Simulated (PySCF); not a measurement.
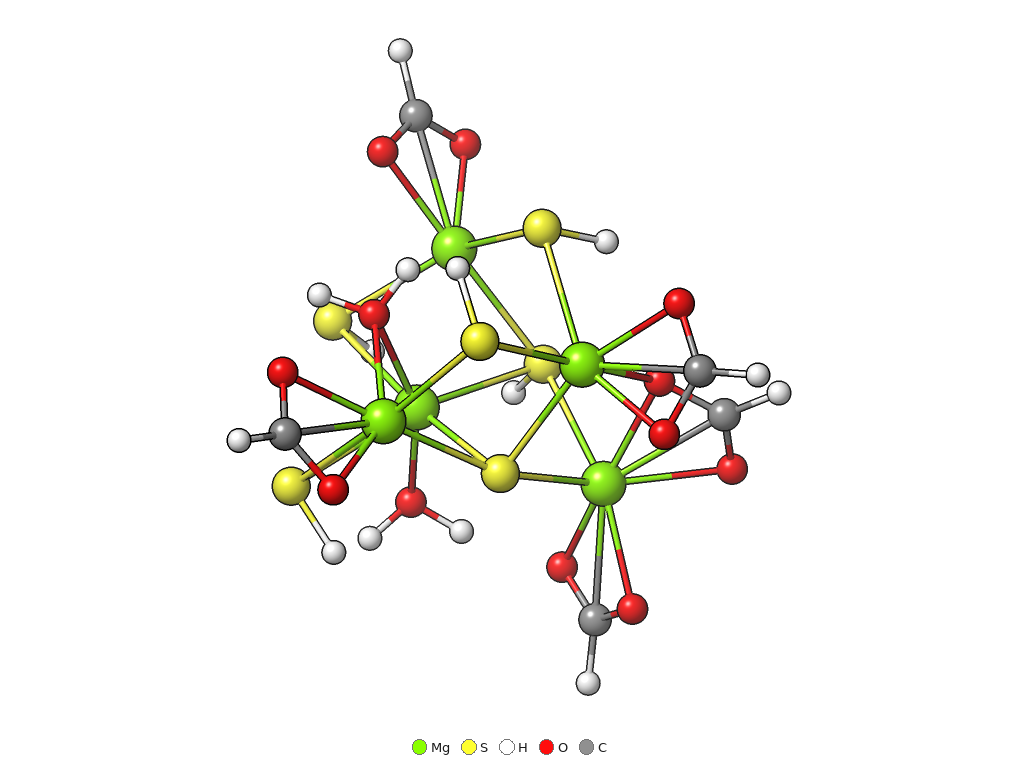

The species has charge −2 and is a spin singlet. Computed geometry: GFN2-xTB optimisation. No frequency run is at hand to confirm it as a minimum. Properties computed with PBE0/def2-SVP, gas phase (PySCF 2.14.0).

Give the HOMO energy (Kohn–Sham orbital) at this level.

−0.82 eV.

What is the mean static polarisability?

277.8 bohr³.

The geometry is semi-empirical. Around Mg such bond lengths and angles can be off by a tenth of an ångström or more and by several degrees, and values that hang on the shape move with them.

Cost: the PySCF run behind this (42 atoms in its input) took 3.3 min of wall time on 2 threads of Arm Neoverse N1, with a peak memory of 1.8 GiB. The host was shared with other jobs, which can slow a run.
